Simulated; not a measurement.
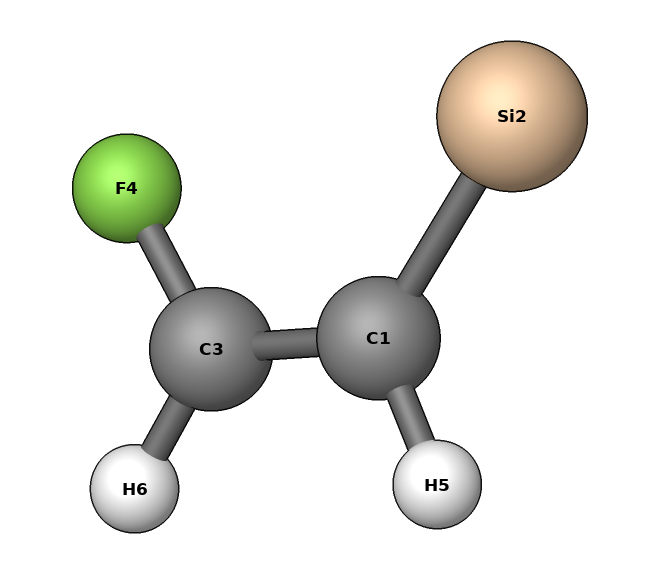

The questions are on Mulliken charges. The species has charge +1 and is a spin singlet. The geometry was computed by an optimisation with PBE-D4/def2-SVP. No frequency run is at hand to confirm it as a minimum. Level of theory: RKS PBE-D4/def2-SVP.

List the Mulliken charges.

| atom | value (e) |
| --- | --- |
| C1 | −0.32 |
| Si2 | 0.80 |
| C3 | 0.29 |
| F4 | −0.05 |
| H5 | 0.16 |
| H6 | 0.13 |

Mulliken values depend strongly on the basis set and can even reverse the polarity of a bond.

Run time: a run of the calculation behind this (6 atoms in its input) took 8.5 s of wall time on 2 threads of Arm Neoverse V2. The host was shared, so the time is rough. The program was a development build.
